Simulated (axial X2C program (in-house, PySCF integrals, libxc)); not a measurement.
# MgO⁺: bond curves with and without spin–orbit coupling

Aim: find the lowest determinant of MgO⁺, scan the bond at several levels and fit the constants, once spin-free and once with spin–orbit coupling.

The runs use an in-house X2C program for linear molecules on PySCF integrals; all-electron X2C, Mg dyall-cv3z, O dyall-av3z.

All values are calculated.

## (1) Set-up

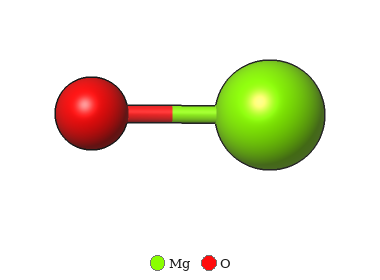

The two atoms at 1.890 Å (magnesium green, oxygen red).

The input, task.json:

```json
{"zs": [12, 8], "q": 1, "bas": ["dyall-cv3z", "dyall-av3z"], "levels": ["PBE0", "HF", "BHandHLYP"], "cc": true, "r0": 1.89, "thr": -2.0, "nmax": 90, "npts": 10, "nst": 2, "ntry": 6}
```

Keys: zs atomic numbers; q charge; bas basis sets; levels methods (HF also brings MP2); cc coupled cluster on or off; r0 starting distance in Å; thr threshold in hartree for freezing inner shells (an s shell follows its p shell); nmax most natural virtual spinors; npts points asked for on the curve; nst determinants followed; ntry starts of the search.

Run with:

```sh
$ python so2c.py task.json out
```

Spin-free means the one-electron spin-free X2C Hamiltonian; two-component (2c) means X2C with spin–orbit coupling and atomic mean-field two-electron Coulomb and Gaunt terms. Basis: Mg dyall-cv3z contracted to [9s8p6d3f], O dyall-av3z contracted to [7s6p3d2f]; Gaussian nuclei, density fitting. Masses: Mg 23.985 u, O 15.995 u.

Notation: σ, π±, δ± give the projection m of an orbital's angular momentum (0, ±1, ±2), α and β its spin, Λ and M_S the sums; ω is the projection of a spinor's total angular momentum and Ω the sum. Logs are in hartree.

The results follow Hamiltonian by Hamiltonian and level by level.

## (2) Search for the lowest determinant

PBE0 moves the distance from 1.890 Å to 1.814 Å and compares determinants there.

Spin-free determinants:

| ΔE (eV) | state | open shells |
| --- | --- | --- |
| 0.00 | M_S = 1/2, Λ = 1 | beyond closed shells: π+α, π+β, π-α |
| 0.96 | M_S = 1/2, Λ = 0 | beyond closed shells: σα |
| 2.52 | M_S = 3/2, Λ = 0 | beyond closed shells: σα, π+α, π-α |
| 2.61 | M_S = 1/2, Λ = 0 | beyond closed shells: σβ, π+α, π-α |
| 3.44 | M_S = 3/2, Λ = 1 | beyond closed shells: 2 × σα, π+α, π+β, π-α |
| 4.20 | M_S = 1/2, Λ = 1 | beyond closed shells: 2 × σα, π+α, π+β, π-β |
| 4.73 | M_S = 1/2, Λ = 0 | beyond closed shells: σα, π+β, π-α |

Two-component determinants:

```tsv
ΔE (eV)	state	open shells
0.00	Ω = 3/2	excess of +ω over −ω: ω = 3/2
0.02	Ω = 1/2	excess of +ω over −ω: ω = 1/2
2.62	Ω = 1/2	excess of +ω over −ω: 2 × ω = -1/2, ω = 3/2
3.44	Ω = 5/2	excess of +ω over −ω: 2 × ω = 1/2, ω = 3/2
4.72	Ω = 1/2	excess of +ω over −ω: ω = 1/2
6.04	Ω = 5/2	excess of +ω over −ω: ω = -1/2, 2 × ω = 3/2
```

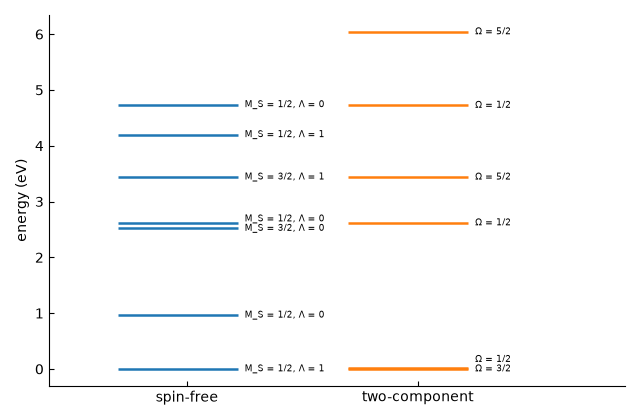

The determinants found, each set from its own lowest.

## (3) PBE0, spin-free

State followed: M_S = 1/2, Λ = 1 (beyond closed shells: π+α, π+β, π-α). The scan is laid around 1.814 Å, a first estimate of the minimum, and this SCF restarts from the orbitals of the search.

The SCF at the reference distance of 1.814 Å:

```text
spin-free X2C-1e  PBE0
basis functions 138  fitting functions 591  grid points 4354
iter        total energy     max residual
   1       -275.154364210     1.17e-05
   2       -275.154364213     6.04e-06
converged
one-electron -434.27208101  Coulomb 155.81164121  exact exchange -6.02348446  xc functional -18.67540812  nuclear repulsion 28.00496816
```

Along the bond, energies from the lowest point:

```tsv
R (Å)	E (eV)	μ (D)	HOMO (eV)	LUMO (eV)	iterations
1.578	0.7944	-7.60	-14.23	-10.30	25
1.651	0.3297	-7.83	-13.95	-10.03	23
1.705	0.1306	-7.99	-13.76	-9.85	22
1.760	0.0282	-8.15	-13.59	-9.68	21
1.814	0.0000	-8.29	-13.43	-9.67	2
1.877	0.0378	-8.44	-13.26	-9.74	22
1.941	0.1310	-8.57	-13.12	-9.81	21
2.023	0.3056	-8.69	-12.97	-9.88	23
2.122	0.5659	-8.71	-12.87	-9.96	23
2.268	0.9611	-8.39	-12.93	-9.99	23
```

Dipoles are positive if O is the positive end and refer to the centre of mass.

Outer orbitals at the reference distance:

```
symmetry  occupied  ε (eV)             atomic character
      σα       yes  -31.53    80% O s, 7% Mg p, 6% Mg d
      σβ       yes  -29.27    79% O s, 7% Mg p, 6% Mg d
     π+α       yes  -15.37    90% O p, 4% Mg d, 3% Mg p
     π-α       yes  -15.37    90% O p, 4% Mg d, 3% Mg p
      σα       yes  -15.32     85% O p, 9% Mg s, 3% O s
      σβ       yes  -14.46    81% O p, 13% Mg s, 3% O s
     π+β       yes  -13.43    88% O p, 5% Mg p, 4% Mg d
      σβ        no   -9.67  54% Mg s, 26% Mg p, 14% O p
      σα        no   -9.63  59% Mg s, 24% Mg p, 12% O p
     π-β        no   -9.53   81% O p, 12% Mg p, 4% Mg d
     π+β        no   -5.87    82% Mg p, 8% Mg d, 7% O p
```

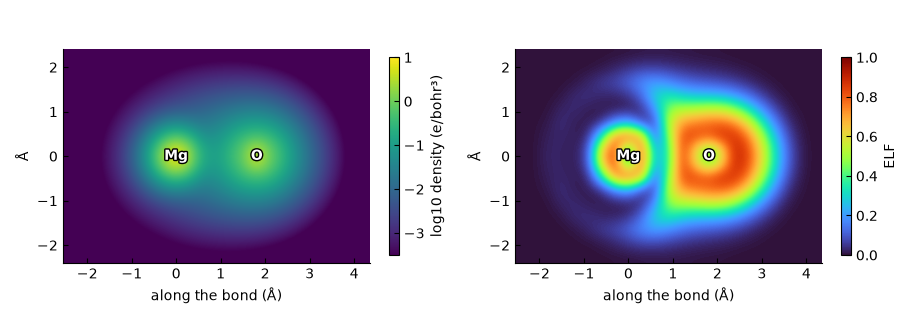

PBE0 fields in a plane through the axis, from a grid of 0.3 Å; Mg lies at z = 0 and O at z = 1.814 Å; the ELF is damped to zero where the density is low.

Re = 1.811 Å, ωe = 739 cm⁻¹, ωexe = 4.57 cm⁻¹, Be = 0.5354 cm⁻¹, De = 2.05 eV, μ = -8.28 D.

## (4) HF, spin-free

Output at 1.814 Å:

```text
spin-free X2C-1e  HF
basis functions 138  fitting functions 591  grid points 4354
iter        total energy     max residual
   1       -274.549409476     9.94e-02
   2       -274.561731513     8.38e-03
   3       -274.562430781     5.06e-03
   4       -274.562587345     2.22e-03
   5       -274.562614926     7.14e-04
   6       -274.562622528     3.49e-04
   7       -274.562623557     1.47e-04
   8       -274.562623956     7.24e-05
   9       -274.562624095     6.03e-05
  10       -274.562624167     2.82e-05
  11       -274.562624186     1.27e-05
  12       -274.562624191     6.83e-06
  13       -274.562624192     3.18e-06
  14       -274.562624192     5.83e-07
converged
one-electron -434.45571845  Coulomb 156.06820692  exact exchange -24.18008082  xc functional 0.00000000  nuclear repulsion 28.00496816
```

No constants are quoted: the solution changes its character somewhere along the scan, so the fit is set aside.

## (5) BHandHLYP, spin-free

The SCF at the reference distance of 1.814 Å:

```text
spin-free X2C-1e  BHandHLYP
basis functions 138  fitting functions 591  grid points 4354
iter        total energy     max residual
   1       -275.312277328     3.22e-02
   2       -275.312860573     6.28e-03
   3       -275.313112259     7.19e-03
   4       -275.313156936     8.55e-04
   5       -275.313158798     2.27e-04
   6       -275.313159064     7.80e-05
   7       -275.313159127     2.53e-05
   8       -275.313159143     1.31e-05
   9       -275.313159147     6.54e-06
converged
one-electron -434.39869480  Coulomb 155.96697274  exact exchange -12.06394768  xc functional -12.82245758  nuclear repulsion 28.00496816
```

Re = 1.796 Å, ωe = 768 cm⁻¹, Be = 0.5445 cm⁻¹, De = 1.82 eV, μ = -8.57 D.

## (6) MP2 and beyond, spin-free

Correlated methods: 7 electrons correlated (frozen shells, counted by type: Mg 2 s, 1 p; O 1 s), 243 virtual spinors in MP2, 80 natural virtuals in coupled cluster.

Output of the correlated part at 1.814 Å:

```text
correlated 7  virtual 243  natural virtual 80  E(MP2) -0.222064107  MP2 remainder -0.002085225
iter   CCSD correlation   residual
   1     -0.223173721   8.57e-02
   2     -0.227347052   4.12e-02
   3     -0.229610531   1.82e-02
   4     -0.229638733   7.89e-03
   5     -0.229676855   3.93e-03
   6     -0.229724056   1.53e-03
   7     -0.229714187   5.67e-04
   8     -0.229722479   2.35e-04
   9     -0.229716280   9.57e-05
  10     -0.229717737   2.46e-05
  11     -0.229717508   8.11e-06
  12     -0.229717616   4.05e-06
  13     -0.229717638   1.70e-06
  14     -0.229717633   7.36e-07
(T) -0.008260378  T1 0.0273  D1 0.0487  max T2 0.050
```

T1 in the output is the amplitude norm over the root of the electron number; divide by √2 for the Lee–Taylor value.

MP2: No constants are quoted: the reference changes its character somewhere along the scan, so the fit is set aside.

CCSD: No constants are quoted: the reference changes its character somewhere along the scan, so the fit is set aside.

CCSD(T): No constants are quoted: the reference changes its character somewhere along the scan, so the fit is set aside.

## (7) A higher determinant, spin-free

State: M_S = 1/2, Λ = 0 (beyond closed shells: σα).

Output at the reference distance:

```text
spin-free X2C-1e  PBE0
basis functions 138  fitting functions 591  grid points 4354
iter        total energy     max residual
   1       -275.118998582     3.12e-05
   2       -275.118998614     1.49e-05
   3       -275.118998621     1.41e-05
converged
one-electron -433.99654449  Coulomb 155.58777998  exact exchange -6.02843720  xc functional -18.68676508  nuclear repulsion 28.00496816
```

```tsv
R (Å)	E above the lowest PBE0 point (eV)
1.578	1.109
1.651	0.888
1.705	0.843
1.760	0.874
1.814	0.962
1.877	1.119
1.941	1.315
2.023	1.606
2.122	1.992
```

Re = 1.708 Å, ωe = 845 cm⁻¹, ωexe = 4.3 cm⁻¹, Be = 0.6023 cm⁻¹, μ = -8.40 D. Te = 0.84 eV.

## (8) The spin-free curves together

Energy (eV) of the followed determinant, spin-free, from each level's lowest point:

```tsv
R (Å)	PBE0	HF (jumps)	MP2 (its reference jumps)	CCSD (its reference jumps)	CCSD(T) (its reference jumps)	BHandHLYP
1.578	0.794	0.714	0.873	n/a	n/a	0.727
1.651	0.330	0.266	0.376	0.360	0.382	0.281
1.705	0.131	0.085	0.157	0.146	0.161	0.098
1.760	0.028	0.004	0.040	0.035	0.042	0.012
1.814	0.000	0.000	0.000	0.000	0.000	0.000
1.877	0.038	0.068	0.031	0.033	0.025	0.057
1.941	0.131	0.190	0.136	0.126	0.110	0.169
2.023	0.306	0.349	0.939	0.392	0.410	0.365
2.122	0.566	0.379	1.526	n/a	n/a	0.640
2.268	0.961	0.395	1.825	n/a	n/a	1.005
```

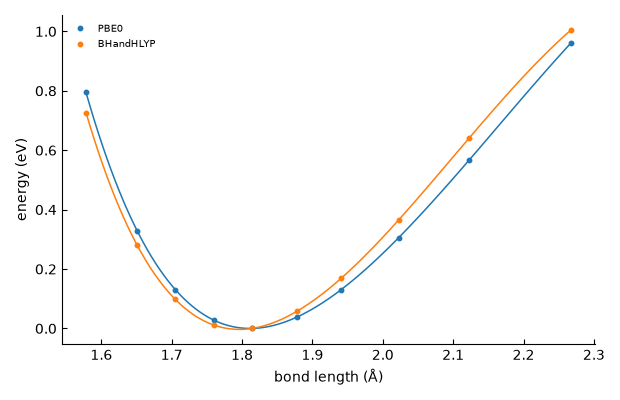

Curves of the followed state, spin-free, each from its own lowest point. Left out: HF, MP2, CCSD, CCSD(T).

## (9) PBE0, 2c

State followed: Ω = 3/2 (excess of +ω over −ω: ω = 3/2). The scan is laid around 1.814 Å, a first estimate of the minimum, and this SCF restarts from the orbitals of the search.

Output at 1.814 Å:

```text
two-component X2C + atomic mean field  PBE0
basis functions 138  fitting functions 591  grid points 4354
iter        total energy     max residual
   1       -275.129407802     9.94e-06
   2       -275.129407802     1.01e-05
converged
one-electron -434.20444204  Coulomb 155.79074280  exact exchange -6.02265815  xc functional -18.67286643  nuclear repulsion 28.00496816  atomic mean-field constant -0.02515215
```

Along the bond, energies from the lowest point:

```tsv
R (Å)	E (eV)	μ (D)	HOMO (eV)	LUMO (eV)	iterations
1.578	0.7950	-7.60	-14.23	-10.29	25
1.651	0.3301	-7.83	-13.96	-10.03	24
1.705	0.1308	-7.99	-13.77	-9.84	23
1.760	0.0283	-8.14	-13.59	-9.67	22
1.814	0.0000	-8.29	-13.44	-9.66	2
1.877	0.0377	-8.44	-13.27	-9.74	23
1.941	0.1307	-8.57	-13.13	-9.80	22
2.023	0.3052	-8.69	-12.98	-9.88	23
2.122	0.5654	-8.71	-12.88	-9.96	24
2.268	0.9605	-8.38	-12.93	-9.99	23
```

Dipoles are positive if O is the positive end and refer to the centre of mass.

Outer spinors at the reference distance:

```csv
ω,occupied,ε (eV),atomic character,λ mixture
1/2,yes,-31.53,"80% O s, 7% Mg p, 6% Mg d",100% σ
-1/2,yes,-29.27,"79% O s, 7% Mg p, 6% Mg d",100% σ
-1/2,yes,-15.38,"90% O p, 4% Mg d, 3% Mg p",100% π
3/2,yes,-15.36,"90% O p, 4% Mg d, 3% Mg p",100% π
1/2,yes,-15.32,"85% O p, 9% Mg s, 3% O s",100% σ
-1/2,yes,-14.46,"81% O p, 13% Mg s, 3% O s",100% σ
1/2,yes,-13.44,"88% O p, 5% Mg p, 4% Mg d",100% π
-1/2,no,-9.66,"54% Mg s, 26% Mg p, 14% O p",100% σ
1/2,no,-9.63,"59% Mg s, 24% Mg p, 12% O p",100% σ
-3/2,no,-9.52,"81% O p, 12% Mg p, 4% Mg d",100% π
1/2,no,-5.87,"82% Mg p, 8% Mg d, 7% O p",100% π
```

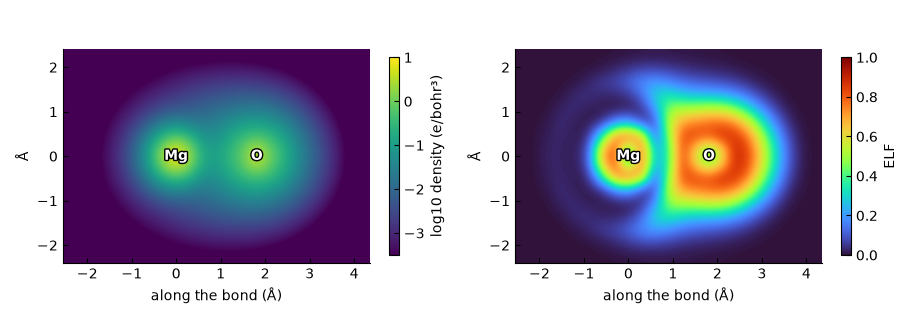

PBE0 fields in a plane through the axis, from a grid of 0.3 Å; Mg lies at z = 0 and O at z = 1.814 Å; the ELF is damped to zero where the density is low.

Re = 1.811 Å, ωe = 739 cm⁻¹, ωexe = 4.57 cm⁻¹, Be = 0.5354 cm⁻¹, De = 2.06 eV, μ = -8.28 D.

## (10) HF, 2c

Output at 1.814 Å:

```text
two-component X2C + atomic mean field  HF
basis functions 138  fitting functions 591  grid points 4354
iter        total energy     max residual
   1       -274.524515830     9.94e-02
   2       -274.536837407     8.38e-03
   3       -274.537536464     5.07e-03
   4       -274.537693141     2.21e-03
   5       -274.537720633     7.12e-04
   6       -274.537728189     3.47e-04
   7       -274.537729208     1.46e-04
   8       -274.537729601     7.33e-05
   9       -274.537729738     5.99e-05
  10       -274.537729810     2.80e-05
  11       -274.537729828     1.30e-05
  12       -274.537729833     6.82e-06
  13       -274.537729834     3.18e-06
  14       -274.537729834     5.96e-07
converged
one-electron -434.38827117  Coulomb 156.04751719  exact exchange -24.17679186  xc functional 0.00000000  nuclear repulsion 28.00496816  atomic mean-field constant -0.02515215
```

No constants are quoted: the solution changes its character somewhere along the scan, so the fit is set aside.

## (11) BHandHLYP, 2c

Output at 1.814 Å:

```text
two-component X2C + atomic mean field  BHandHLYP
basis functions 138  fitting functions 591  grid points 4354
iter        total energy     max residual
   1       -275.287297549     3.22e-02
   2       -275.287880409     6.29e-03
   3       -275.288133323     7.19e-03
   4       -275.288177910     8.58e-04
   5       -275.288179772     2.26e-04
   6       -275.288180038     7.80e-05
   7       -275.288180100     2.52e-05
   8       -275.288180116     1.30e-05
   9       -275.288180119     6.52e-06
converged
one-electron -434.33113851  Coulomb 155.94617177  exact exchange -12.06230291  xc functional -12.82072649  nuclear repulsion 28.00496816  atomic mean-field constant -0.02515215
```

Re = 1.796 Å, ωe = 768 cm⁻¹, Be = 0.5445 cm⁻¹, De = 1.83 eV, μ = -8.57 D.

## (12) MP2 and beyond, 2c

Correlated methods: 7 electrons correlated (frozen shells, counted by type: Mg 2 s, 1 p; O 1 s), 243 virtual spinors in MP2, 80 natural virtuals in coupled cluster.

Output of the correlated part at 1.814 Å:

```text
correlated 7  virtual 243  natural virtual 80  E(MP2) -0.222063079  MP2 remainder -0.002085207
iter   CCSD correlation   residual
   1     -0.223173104   8.57e-02
   2     -0.227346105   4.12e-02
   3     -0.229609098   1.82e-02
   4     -0.229637006   7.89e-03
   5     -0.229674702   3.92e-03
   6     -0.229721821   1.52e-03
   7     -0.229711978   5.66e-04
   8     -0.229720248   2.34e-04
   9     -0.229714072   9.55e-05
  10     -0.229715524   2.45e-05
  11     -0.229715295   8.09e-06
  12     -0.229715402   4.05e-06
  13     -0.229715425   1.70e-06
  14     -0.229715420   7.38e-07
(T) -0.008261019  T1 0.0273  D1 0.0486  max T2 0.050
```

MP2: No constants are quoted: the reference changes its character somewhere along the scan, so the fit is set aside.

CCSD: No constants are quoted: the reference changes its character somewhere along the scan, so the fit is set aside.

CCSD(T): No constants are quoted: the reference changes its character somewhere along the scan, so the fit is set aside.

## (13) A higher determinant, 2c

State: Ω = 1/2 (excess of +ω over −ω: ω = 1/2).

Output at the reference distance:

```text
two-component X2C + atomic mean field  PBE0
basis functions 138  fitting functions 591  grid points 4354
iter        total energy     max residual
   1       -275.128802647     7.00e-05
   2       -275.128802690     4.96e-05
   3       -275.128802729     2.99e-05
   4       -275.128802733     2.11e-05
   5       -275.128802739     9.78e-07
converged
one-electron -434.20249516  Coulomb 155.78931466  exact exchange -6.02264772  xc functional -18.67279053  nuclear repulsion 28.00496816  atomic mean-field constant -0.02515215
```

```tsv
R (Å)	E above the lowest PBE0 point (eV)
1.578	0.812
1.651	0.347
1.705	0.147
1.760	0.045
1.814	0.016
1.877	0.054
1.941	0.147
2.023	0.322
2.122	0.582
```

Re = 1.812 Å, ωe = 739 cm⁻¹, ωexe = 4.57 cm⁻¹, Be = 0.5353 cm⁻¹, μ = -8.28 D. Te = 0.02 eV.

## (14) The 2c curves together

Energy (eV) of the followed determinant, 2c, from each level's lowest point:

```tsv
R (Å)	PBE0	HF (jumps)	MP2 (its reference jumps)	CCSD (its reference jumps)	CCSD(T) (its reference jumps)	BHandHLYP
1.578	0.795	0.715	0.874	n/a	n/a	0.727
1.651	0.330	0.266	0.376	0.360	0.382	0.282
1.705	0.131	0.085	0.158	0.146	0.161	0.098
1.760	0.028	0.004	0.040	0.035	0.042	0.012
1.814	0.000	0.000	0.000	0.000	0.000	0.000
1.877	0.038	0.068	0.031	0.033	0.025	0.057
1.941	0.131	0.189	0.136	0.126	0.110	0.169
2.023	0.305	0.348	0.941	0.395	0.414	0.365
2.122	0.565	0.377	1.525	n/a	n/a	0.639
2.268	0.960	0.394	1.824	n/a	n/a	1.004
```

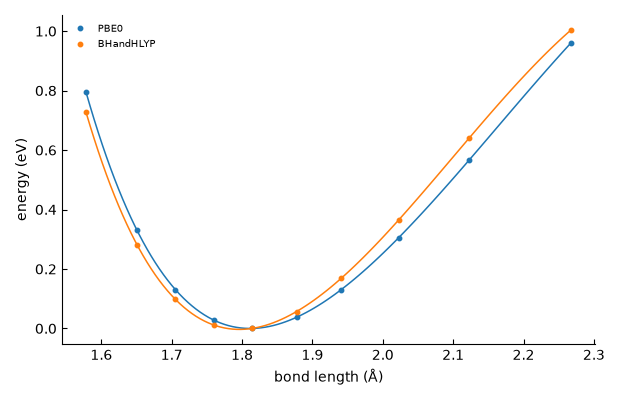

Curves of the followed state, 2c, each from its own lowest point. Left out: HF, MP2, CCSD, CCSD(T).

Time for the job: 66 s (1 thread of AMD EPYC 7B13 (Zen 3), shared host); peak memory 0.38 GiB.

## (15) Results

Lowest determinant that the search found at its distance, spin-free: M_S = 1/2, Λ = 1 (beyond closed shells: π+α, π+β, π-α).

Lowest determinant that the search found at its distance, 2c: Ω = 3/2 (excess of +ω over −ω: ω = 3/2).

```tsv
Hamiltonian	level	Re (Å)	ωe (cm⁻¹)	De (eV)	μ (D)
spin-free	PBE0	1.811	739	2.05	-8.28
spin-free	BHandHLYP	1.796	768	1.82	-8.57
2c	PBE0	1.811	739	2.06	-8.28
2c	BHandHLYP	1.796	768	1.83	-8.57
```

Dipoles are positive if O is the positive end and refer to the centre of mass. No constants: spin-free HF (the solution changes its character somewhere along the scan, so the fit is set aside); spin-free MP2 (the reference changes its character somewhere along the scan, so the fit is set aside); spin-free CCSD (the reference changes its character somewhere along the scan, so the fit is set aside); spin-free CCSD(T) (the reference changes its character somewhere along the scan, so the fit is set aside); 2c HF (the solution changes its character somewhere along the scan, so the fit is set aside); 2c MP2 (the reference changes its character somewhere along the scan, so the fit is set aside); 2c CCSD (the reference changes its character somewhere along the scan, so the fit is set aside); 2c CCSD(T) (the reference changes its character somewhere along the scan, so the fit is set aside).

Time per point (s) on 1 thread of AMD EPYC 7B13 (Zen 3), shared host (2c runs); the times are rough: PBE0 0.46, BHandHLYP 0.47.

What this shows: At PBE0, going from spin-free to two-component changes Re by 0 mÅ, ωe by 0.0 %; the spin-free picture holds up (part of it comes from the scalar share of the two-electron terms). De moves by +0.01 eV; both De rest on single-determinant atoms, which can miss part of an open shell's spin–orbit lowering.

De refers to Mg+ + O, each in the lowest determinant found, which need not be this curve's own limit. Each curve is one determinant whose occupation by symmetry is held fixed; it was picked as the lowest of a PBE0 search that is not exhaustive. De is counted from the lowest determinant-based energies of the atoms at the same level, without counterpoise correction. Density functionals use the spin component along the axis (collinear). The spin-free determinant is spin-contaminated at some levels.
